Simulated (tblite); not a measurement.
# Relaxed scan of C7H11ClSi

The run: relaxed scan of C7H11ClSi. Method and program: GFN2-xTB relaxed scan under a harmonic restraint, gas phase (tblite 0.8.0).

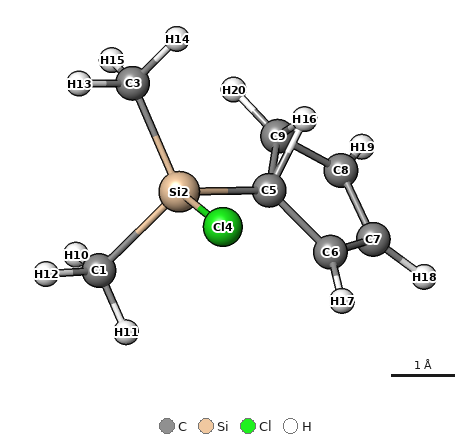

*The structure as given in the input (ball-and-stick view, seen at a tilt; atoms are numbered from 1 in the order of the input).*

Bond lengths as drawn: Cl–Si 2.04 Å, C–C 1.38 to 1.51 Å, C–H 1.07 to 1.28 Å and C–Si 1.88 to 1.91 Å.

**Input**
```
{"job": {"xc": "GFN2-xTB", "basis": "xTB", "coordinate": [["d", [15, 4], 1], ["d", [15, 8], -1]], "kind": "drive"}, "charge": 0, "multiplicity": 1}
C     -2.008924    -0.533433    -1.382881
Si    -1.270574    -0.298793     0.355568
C     -1.891412     1.309606     1.166763
Cl    -1.824188    -1.872999     1.532759
C      0.604427    -0.280823     0.240560
C      1.447746    -1.380983    -0.015795
C      2.711854    -0.935632    -0.351290
C      2.734626     0.455491    -0.352364
C      1.479037     0.927087     0.025069
H     -1.708213     0.272430    -2.045050
H     -1.663764    -1.463447    -1.825372
H     -3.094894    -0.560754    -1.364890
H     -2.976298     1.331615     1.206816
H     -1.531941     1.414088     2.186941
H     -1.571101     2.183396     0.608073
H      1.140184     0.435117     1.153999
H      1.139680    -2.407070     0.060662
H      3.553514    -1.566519    -0.577042
H      3.584044     1.070366    -0.590290
H      1.124210     1.940193    -0.043228
```

The first line tells a small driver script what to run in tblite; the rest is the geometry in Å.

Launched with:
```bash
OMP_NUM_THREADS=1 python <driver script> task.json out
```

**What the program printed**
```
point  coordinate     E/eV
  0      0.174     -730.07046
  1      0.341     -730.26375
  2      0.489     -730.49877
  3      0.621     -730.72366
  4      0.742     -730.90825
  5      0.857     -731.04550
  6      0.968     -731.12900
  7      1.074     -731.15333
```

**Key numbers**

- outcome: converged
- hardware: 1 CPU thread, shared host
- wall time: 1.7 s
- peak memory: 0.19 GiB

Hardware used: one thread of Arm Neoverse V2. The machine was shared with other jobs.
